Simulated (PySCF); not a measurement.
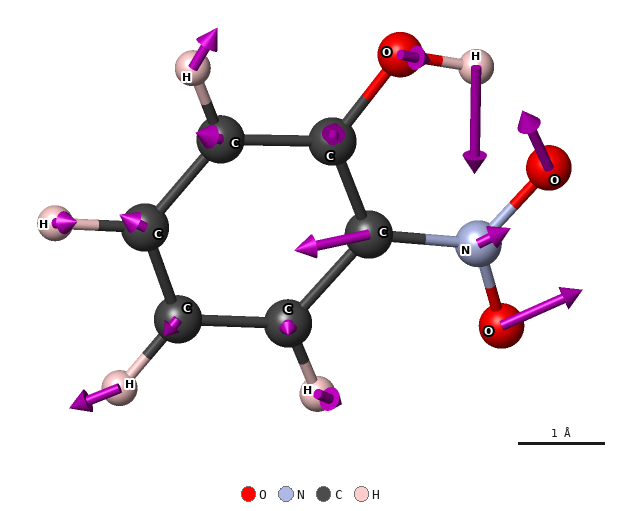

This is a relaxation of C₆H₅NO₃. The starting structure is drawn; purple arrows show the displacements, 20 times their true length. The two geometries are superimposed by the best rigid fit.

The picture is a ball-and-stick view, seen from a free direction.

The start comes from GFN2-xTB. Its atoms were then displaced at random by about 0.01 Å.

These are results of PySCF, PBE0-D3(BJ)/def2-SVP geometry optimisation, gas phase, not measurements. 

What happened in the run?

The energy falls by 15.4 kJ/mol in 9 geometry steps. The largest move after the best rigid fit is that of an H atom, 0.069 Å. By element the largest moves are H 0.069 Å, O 0.052 Å, C 0.046 Å, N 0.021 Å. Among the contacts that change: C–N 1.385 → 1.444 Å, C–C 1.430 → 1.400 Å, C–C 1.382 → 1.407 Å, C–H 1.117 → 1.093 Å. Bond angles that change, for instance: C–C–C 118.3° → 121.6°, N–C–C 123.6° → 120.4°, C–O–H 108.9° → 106.2°. Cost: 2.3 min on 1 thread of Arm Neoverse V1, with other jobs on the host.
